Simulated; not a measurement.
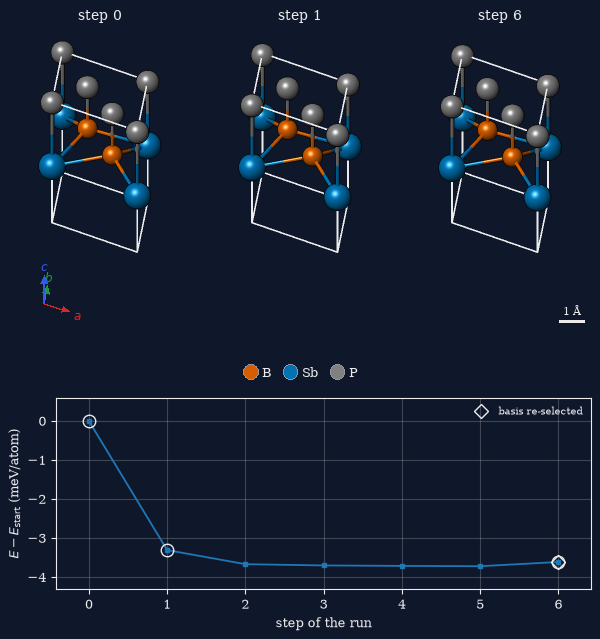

Frames of a relaxation of crystalline B2SbP3 (a generated structure, set up in P6mm), marked on the history of the run. Style: ball-and-stick. Shown: the cell of the calculation, from a free direction.

Theory: DFT PBE, scalar-relativistic, plane waves, PAW.

Input
```yaml
crystal:
  lattice:
    - [4.3509246503, 0.0, 0.0]
    - [-2.1754623251, 3.7680112771, 0.0]
    - [0.0, 0.0, 5.7275819719]
  atoms:
    - { symbol: B, position: [0.3333333333, 0.6666666667, 0.5827217247] }
    - { symbol: B, position: [0.6666666667, 0.3333333333, 0.5827217247] }
    - { symbol: Sb, position: [0.0, 0.0, 0.4665888472] }
    - { symbol: P, position: [0.3333333333, 0.6666666667, 0.9230715682] }
    - { symbol: P, position: [0.6666666667, 0.3333333333, 0.9230715682] }
    - { symbol: P, position: [0.0, 0.0, 0.991377107] }
basis:
  ecutwfc: 420
kpoints:
  mp_grid: { grid: [12, 12, 8] }
hamiltonian:
  xc: pbe
scf:
  occupations: { method: gaussian, width: 0.1 }
output:
  forces: true
  stress: true
  eigenvalues: true
relax:
  adjacent_minimum: "off"
  f_tol: 0.01
  max_steps: 80
  cell: { stress_tol: 0.05 }
```

Run as
```bash
dft run input.yaml --threads 1 --pin off --max-ram 2560MiB --backend cpu --events-out ev --progress --plain --runs-dir out
```

Question: Describe the path.

Answer: The atom that moves furthest relative to the cell is P6 (0.049 Å along −c). By element the largest moves are P 0.049 Å, Sb 0.020 Å, B 0.010 Å. The drawn cell changes as follows: a = b 4.351 → 4.366 Å (+0.4 %), c 5.728 → 5.584 Å (−2.5 %); the volume changes by −1.8 %. Among the contacts that change: Sb3–P6 3.006 → 2.902 Å, Sb3–P6 (another image) 2.722 → 2.683 Å, B1–Sb3 2.599 → 2.605 Å, B1–P4 1.949 → 1.955 Å. The space group stays P6mm (No. 183). After 5 accepted moves (6 points after the start) the energy has fallen by 3.6 meV per atom. The largest force component goes from 0.24 to 0.0013 eV/Å. Pressure: −0.02 GPa at the start and −0.01 GPa at the end. The SCF was repeated once at an unchanged geometry on a basis and grid sized afresh for the cell, which shifted the energy by 0.1 meV per atom at most. Energy changes below include the shifts from bases selected anew. From step 0 to 1: P6 moves most (0.04 Å), volume −0.9 %, energy −3.3 meV per atom. From step 1 to 6: volume −0.9 %, energy −0.3 meV per atom.

| step | E − E(0), meV/atom | largest force component, eV/Å | pressure, GPa | volume, Å³/atom | note |
| --- | --- | --- | --- | --- | --- |
| 0 | 0.00 | 0.2433 | -0.02 | 15.650 |  |
| 1 | -3.31 | 0.0812 | -0.15 | 15.504 |  |
| 2 | -3.67 | 0.0588 | 0.15 | 15.350 |  |
| 3 | -3.70 | 0.0361 | 0.05 | 15.367 |  |
| 4 | -3.71 | 0.0129 | -0.04 | 15.377 |  |
| 5 | -3.72 | 0.0014 | 0.00 | 15.368 |  |
| 6 | -3.61 | 0.0013 | -0.01 | 15.368 | same geometry, new basis |

Time and hardware: the PBE cell relaxation behind this (6 atoms in its input) took 4.5 min of wall time on one thread of Intel Xeon at 2.5 GHz (Skylake/Cascade Lake), with a peak memory of 0.5 GiB. The host was shared, and the program was a development build.
